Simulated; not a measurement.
# Nudged elastic band of CH6NSn (charge +1)

System: CH6NSn, charge +1.
Method: RKS BHLYP-D4/def2-SVP.

It belongs to a series of runs on one base structure; here: band between the two ends. Figures and captions count atoms from 1; the log counts them from 0 in places.

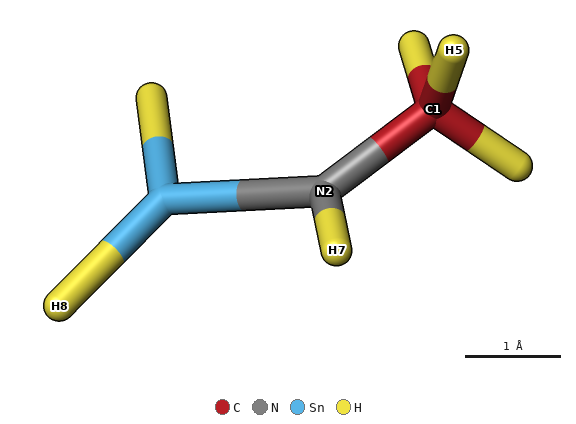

Figure 1. The structure as given in the input (stick view, seen at a tilt; atoms are numbered from 1 in the order of the input). Sticks mark near contacts. Bond lengths as drawn: C–H 1.09 Å, C–N 1.46 Å, H–N 1.01 Å, H–Sn 1.68 Å and N–Sn 1.94 Å.

## The input
```yaml
crystal:
  periodic: [false, false, false]
  atoms:
    - { symbol: C, position_ang: [-0.443842, 1.040692, -0.710045] }
    - { symbol: "N", position_ang: [0.225874, -0.232754, -0.479425] }
    - { symbol: Sn, position_ang: [0.435123, -1.193479, 1.188822] }
    - { symbol: H, position_ang: [-1.27868, 0.913248, -1.403805] }
    - { symbol: H, position_ang: [0.254623, 1.767237, -1.132448] }
    - { symbol: H, position_ang: [-0.834411, 1.445418, 0.224749] }
    - { symbol: H, position_ang: [0.618746, -0.644305, -1.315876] }
    - { symbol: H, position_ang: [1.265787, -2.646951, 1.098521] }
    - { symbol: H, position_ang: [-0.243219, -0.449115, 2.529497] }
total_charge: 1
basis:
  gaussian: { orbitals: def2-SVP }
hamiltonian:
  xc: { name: BHLYP }
  dispersion: d4
neb:
  order_check: false
  images: 7
  f_tol: 0.05
  max_iterations: 38
  initial_path: idpp
  final_atoms:
    - { symbol: C, position_ang: [-0.44124332, 1.04247115, -0.70945955] }
    - { symbol: "N", position_ang: [0.21769221, -0.23671023, -0.48085687] }
    - { symbol: Sn, position_ang: [0.43600711, -1.19299566, 1.18869065] }
    - { symbol: H, position_ang: [-1.27574621, 0.92308042, -1.40497596] }
    - { symbol: H, position_ang: [0.26330577, 1.76480623, -1.12920606] }
    - { symbol: H, position_ang: [-0.83056425, 1.44816822, 0.22547899] }
    - { symbol: H, position_ang: [0.5995311, -0.6546765, -1.3192784] }
    - { symbol: H, position_ang: [-0.22216787, -0.44030291, 2.53479478] }
    - { symbol: H, position_ang: [1.25318648, -2.65384972, 1.09480242] }
```

Hardware: 1 thread of Intel Xeon @ 2.50GHz (Skylake/Cascade Lake), 189 GiB of memory available, shared host.

Run as:
```bash
dft run input.yaml --threads 1 --pin off --max-ram 2048MiB --backend cpu --events-out ev --progress --plain --runs-dir out
```

## What the program printed
```
Engine: dft, x86_64-unknown-linux-gnu
Functional definition: BHLYP
  parameter a = 0.5
  exchange = (1 - a)*b88_x + a*exact_x
  correlation = lyp_c
1029 factors; integrals over basis functions are off by at most 3.1e-4 eV
mean field evaluation 1: about -8430.0603 eV, gradient 7.2e1 eV
mean field evaluation 2: about -8397.3683 eV, gradient 1.2e2 eV
mean field evaluation 4: about -8442.2865 eV, gradient 6.2e0 eV
mean field evaluation 8: about -8442.4329 eV, gradient 3.3e-1 eV
mean field evaluation 16: about -8442.4331 eV, gradient 5.3e-5 eV
mean field -8442.43308665 eV, -310.2536934477 hartree, gradient 5.3e-5 eV, S^2 0.000000; 0 other end points of the search recorded, 0 dependent functions left out
the calculation of the forces begins
reference -8442.43325850 eV, -310.2536997630 hartree; 20, 20 occupied and 64, 64 virtual orbitals, 1029 factors
1029 factors; integrals over basis functions are off by at most 2.8e-4 eV
mean field evaluation 32: about -8442.4331 eV, gradient 5.3e-5 eV
mean field -8442.43314377 eV, -310.2536955467 hartree, gradient 5.4e-5 eV, S^2 0.000000; 0 other end points of the search recorded, 0 dependent functions left out
[... from here on the field's lines of each further geometry are left out, up to the last ...]
NEB iter   1: max|band force component| = 9.940e-1 eV/Å  barrier→ = 0.9825 eV  barrier← = 0.9826 eV  Δτ_max = 0.1943 Å  (245 SCF iters)
NEB iter   2: max|band force component| = 2.303e-1 eV/Å  barrier→ = 0.8999 eV  barrier← = 0.8999 eV  CI = image 4  Δτ_max = 0.0769 Å  (216 SCF iters)
NEB iter   3: max|band force component| = 1.235e-1 eV/Å  barrier→ = 0.8962 eV  barrier← = 0.8963 eV  CI = image 4  Δτ_max = 0.1458 Å  (218 SCF iters)
NEB iter   4: max|band force component| = 1.060e-1 eV/Å  barrier→ = 0.8924 eV  barrier← = 0.8925 eV  CI = image 4  Δτ_max = 0.1379 Å  (217 SCF iters)
NEB iter   5: max|band force component| = 1.225e-1 eV/Å  barrier→ = 0.8803 eV  barrier← = 0.8804 eV  CI = image 4  Δτ_max = 0.0691 Å  (215 SCF iters)
NEB iter   6: max|band force component| = 1.433e-1 eV/Å  barrier→ = 0.8749 eV  barrier← = 0.8749 eV  CI = image 4  Δτ_max = 0.0693 Å  (216 SCF iters)
NEB iter   7: max|band force component| = 1.367e-1 eV/Å  barrier→ = 0.8705 eV  barrier← = 0.8705 eV  CI = image 4  Δτ_max = 0.0692 Å  (214 SCF iters)
NEB iter   8: max|band force component| = 1.005e-1 eV/Å  barrier→ = 0.8676 eV  barrier← = 0.8676 eV  CI = image 4  Δτ_max = 0.1378 Å  (214 SCF iters)
NEB iter   9: max|band force component| = 1.153e-1 eV/Å  barrier→ = 0.8670 eV  barrier← = 0.8671 eV  CI = image 4  Δτ_max = 0.0693 Å  (215 SCF iters)
NEB iter  10: max|band force component| = 1.411e-1 eV/Å  barrier→ = 0.8674 eV  barrier← = 0.8675 eV  CI = image 4  Δτ_max = 0.0346 Å  (205 SCF iters)
the calculation of the forces begins
reference -8442.38686015 eV, -310.2519946552 hartree; 20, 20 occupied and 64, 64 virtual orbitals, 1029 factors
1029 factors; integrals over basis functions are off by at most 3.4e-4 eV
mean field -8441.56827189 eV, -310.2219120914 hartree, gradient 2.3e-5 eV, S^2 0.000000; 1 other end points of the search recorded, 0 dependent functions left out
the calculation of the forces begins
reference -8441.56844607 eV, -310.2219184926 hartree; 20, 20 occupied and 64, 64 virtual orbitals, 1029 factors
NEB iter  11: max|band force component| = 4.448e-2 eV/Å  barrier→ = 0.8659 eV  barrier← = 0.8659 eV  CI = image 4  Δτ_max = 0.0000 Å  (398 SCF iters)
```

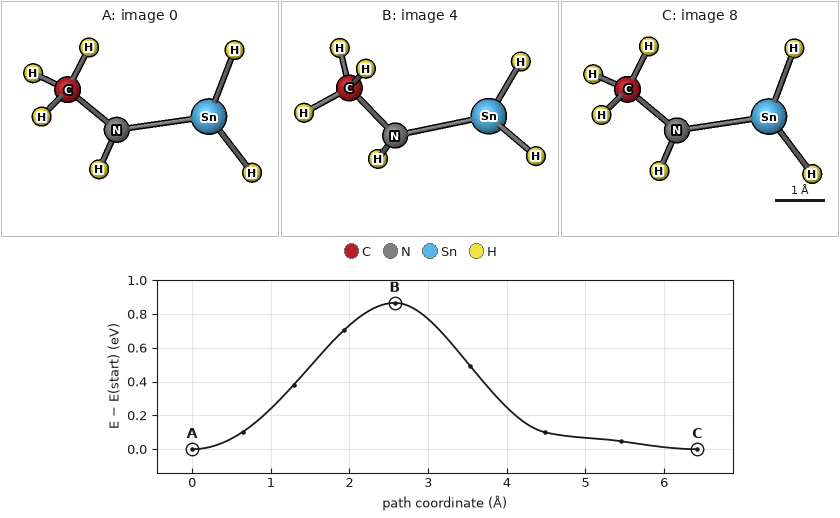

Figure 2. Images of the last band (counted from 0; ball-and-stick, seen at a tilt) above the energy along the path; the line is a cubic interpolation that uses the forces. The highest image is number 4, 0.866 eV above the start and 0.866 eV above the end (the climbing image); start and end have the same energy. The path is 6.42 Å long. The band converged in 11 iterations.

```
Total energy: -8441.73858875 eV, -310.2281711208 hartree
Atom 0 at     0.043100     1.079090    -0.780979 Å, force    -0.021211    -0.022962     0.006682 eV/Å
Atom 1 at    -0.487049    -0.251464    -0.453457 Å, force     0.019592     0.005985    -0.012535 eV/Å
Atom 2 at     0.048395    -1.188106     1.219135 Å, force     0.003224     0.021477    -0.005545 eV/Å
Atom 3 at    -0.569881     1.495394    -1.583039 Å, force     0.000865     0.000793     0.001056 eV/Å
Atom 4 at     1.087582     1.077903    -1.107669 Å, force     0.002286     0.003466     0.002610 eV/Å
Atom 5 at    -0.060545     1.753012     0.073051 Å, force     0.003110    -0.004833    -0.001713 eV/Å
Atom 6 at    -0.529204    -0.857194    -1.264476 Å, force    -0.003554     0.005868     0.012956 eV/Å
Atom 7 at     1.611588    -1.793635     1.490052 Å, force    -0.002743    -0.007711    -0.000383 eV/Å
Atom 8 at    -1.143986    -1.315010     2.407374 Å, force    -0.001569    -0.002083    -0.003126 eV/Å
Dipole moment:     0.172212    -0.206890     0.106654 e Å
this run last wrote the band of iteration 11 to [file]
```

## The last band as extended XYZ (Å, eV, eV/Å)
```
9
Properties=species:S:1:pos:R:3:forces:R:3 image=0 energy=-8442.60431
C    -0.4438    1.0407   -0.7100    0.0017  -0.0087   0.0022
N     0.2259   -0.2328   -0.4794   -0.0032   0.0054   0.0005
Sn    0.4351   -1.1935    1.1888    0.0005   0.0014  -0.0018
H    -1.2787    0.9132   -1.4038    0.0020   0.0011  -0.0014
H     0.2546    1.7672   -1.1324    0.0009   0.0016   0.0008
H    -0.8344    1.4454    0.2247   -0.0021   0.0021  -0.0013
H     0.6187   -0.6443   -1.3159   -0.0003  -0.0036   0.0012
H     1.2658   -2.6470    1.0985   -0.0004   0.0017  -0.0021
H    -0.2432   -0.4491    2.5295    0.0009  -0.0010   0.0019
9
Properties=species:S:1:pos:R:3:forces:R:3 image=1 energy=-8442.50184
C    -0.3419    1.0854   -0.7337   -0.0143  -0.0118   0.0069
N     0.0545   -0.2933   -0.4726    0.0902   0.0243   0.0022
Sn    0.3257   -1.2105    1.2151    0.0025  -0.0106  -0.0019
H    -1.1643    1.1343   -1.4502   -0.0365  -0.0660   0.0124
H     0.5122    1.6297   -1.1464   -0.0615   0.0679  -0.0020
H    -0.6486    1.5861    0.1853   -0.0520  -0.0290   0.0091
H     0.3773   -0.7765   -1.3004    0.1298   0.0395   0.0006
H     1.4054   -2.4923    1.1474   -0.1227  -0.1359  -0.0261
H    -0.5202   -0.6629    2.5554    0.0645   0.1215  -0.0013
9
Properties=species:S:1:pos:R:3:forces:R:3 image=2 energy=-8442.22482
C    -0.2233    1.1110   -0.7492   -0.0500  -0.0165   0.0108
N    -0.1433   -0.3244   -0.4782    0.1585   0.0215  -0.0008
Sn    0.2226   -1.2092    1.2228    0.0039  -0.0144   0.0063
H    -0.9828    1.3293   -1.5008   -0.0855  -0.0668   0.0120
H     0.7454    1.4577   -1.1215   -0.0788   0.1146  -0.0039
H    -0.4562    1.6743    0.1556   -0.0887  -0.0312   0.0154
H     0.1052   -0.8555   -1.3017    0.2275   0.0246  -0.0066
H     1.5033   -2.3002    1.2369   -0.1625  -0.2489  -0.0609
H    -0.7709   -0.8830    2.5361    0.0756   0.2171   0.0277
9
Properties=species:S:1:pos:R:3:forces:R:3 image=3 energy=-8441.89839
C    -0.0943    1.1093   -0.7625   -0.0699   0.0079   0.0028
N    -0.3461   -0.3095   -0.4775    0.1064  -0.0184  -0.0142
Sn    0.1339   -1.1933    1.2211    0.0033   0.0058   0.0067
H    -0.7748    1.4534   -1.5422   -0.0705  -0.0206   0.0083
H     0.9340    1.2678   -1.1025   -0.0525   0.0842   0.0081
H    -0.2602    1.7275    0.1223   -0.0761  -0.0185   0.0164
H    -0.1935   -0.8839   -1.2960    0.2151  -0.0080  -0.0171
H     1.5757   -2.0677    1.3528   -0.1003  -0.2297  -0.0613
H    -0.9748   -1.1036    2.4846    0.0446   0.1974   0.0504
9
Properties=species:S:1:pos:R:3:forces:R:3 image=4 energy=-8441.73841
C     0.0431    1.0791   -0.7810   -0.0212  -0.0230   0.0067
N    -0.4870   -0.2515   -0.4535    0.0196   0.0060  -0.0125
Sn    0.0484   -1.1881    1.2191    0.0032   0.0215  -0.0055
H    -0.5699    1.4954   -1.5830    0.0009   0.0008   0.0011
H     1.0876    1.0779   -1.1077    0.0023   0.0035   0.0026
H    -0.0605    1.7530    0.0731    0.0031  -0.0048  -0.0017
H    -0.5292   -0.8572   -1.2645   -0.0036   0.0059   0.0130
H     1.6116   -1.7936    1.4901   -0.0027  -0.0077  -0.0004
H    -1.1440   -1.3150    2.4074   -0.0016  -0.0021  -0.0031
9
Properties=species:S:1:pos:R:3:forces:R:3 image=5 energy=-8442.11190
C     0.2069    1.0275   -0.8458    0.0518  -0.0249  -0.0579
N    -0.3934   -0.2280   -0.3930    0.0705  -0.0187   0.0818
Sn   -0.0079   -1.1925    1.2607    0.0097  -0.0180   0.0012
H    -0.3794    1.4051   -1.6846    0.0632  -0.0479  -0.0331
H     1.2441    0.9178   -1.1707    0.0384  -0.0469  -0.0308
H     0.1522    1.7841   -0.0602    0.0851   0.0193  -0.0578
H    -1.1000   -0.6083   -1.0032   -0.3183   0.1767   0.1475
H     1.5970   -1.4667    1.6826    0.0489   0.2337   0.0857
H    -1.3195   -1.6389    2.2141   -0.0495  -0.2733  -0.1366
9
Properties=species:S:1:pos:R:3:forces:R:3 image=6 energy=-8442.50485
C     0.3088    0.9517   -0.9031   -0.0141  -0.0479   0.0193
N    -0.4841   -0.1084   -0.2769    0.0239   0.0402   0.0097
Sn   -0.0793   -1.1617    1.3005    0.0045  -0.0160  -0.0096
H    -0.1980    1.2838   -1.8085    0.0148  -0.0356  -0.0302
H     1.3055    0.6033   -1.1814    0.0078  -0.0215   0.0104
H     0.4045    1.8145   -0.2397    0.0237   0.0100  -0.0412
H    -1.3905   -0.2526   -0.6986   -0.0672   0.0917   0.0704
H     1.5032   -1.1215    1.8538   -0.0011   0.0685   0.0292
H    -1.3701   -2.0091    1.9540    0.0077  -0.0894  -0.0579
9
Properties=species:S:1:pos:R:3:forces:R:3 image=7 energy=-8442.55753
C     0.3715    0.8762   -0.9453   -0.0005  -0.0063  -0.0001
N    -0.4919   -0.0943   -0.2763    0.0049   0.0027   0.0006
Sn   -0.1769   -1.0581    1.3753   -0.0038   0.0073   0.0035
H    -0.2380    1.5141   -1.5860   -0.0107   0.0207   0.0197
H     1.1251    0.3863   -1.5673   -0.0175  -0.0083  -0.0286
H     0.8755    1.5179   -0.2212    0.0309  -0.0210   0.0038
H    -1.3352   -0.3172   -0.7871    0.0036  -0.0063  -0.0053
H     1.2760   -0.7349    2.1479   -0.0108   0.0264   0.0184
H    -1.4061   -2.0901    1.8599    0.0039  -0.0151  -0.0119
9
Properties=species:S:1:pos:R:3:forces:R:3 image=8 energy=-8442.60435
C    -0.4376    1.0447   -0.7085    0.0003  -0.0002  -0.0007
N     0.2136   -0.2388   -0.4817   -0.0006   0.0007   0.0012
Sn    0.4337   -1.1946    1.1879    0.0006  -0.0016   0.0017
H    -1.2764    0.9303   -1.3996    0.0001  -0.0004   0.0000
H     0.2699    1.7616   -1.1327    0.0004   0.0001   0.0006
H    -0.8192    1.4542    0.2279   -0.0005   0.0008  -0.0018
H     0.5881   -0.6605   -1.3215   -0.0002  -0.0009   0.0019
H    -0.2122   -0.4357    2.5364   -0.0001   0.0005   0.0000
H     1.2401   -2.6613    1.0916    0.0000   0.0009  -0.0029
```

## Key numbers

- outcome: converged
- highest image above the start: 0.866 eV
- highest image above the end: 0.866 eV
- wall time: 11 min
- peak memory: 0.18 GiB

## Remarks

Whether the highest image is a saddle point, and of what order, was not checked.
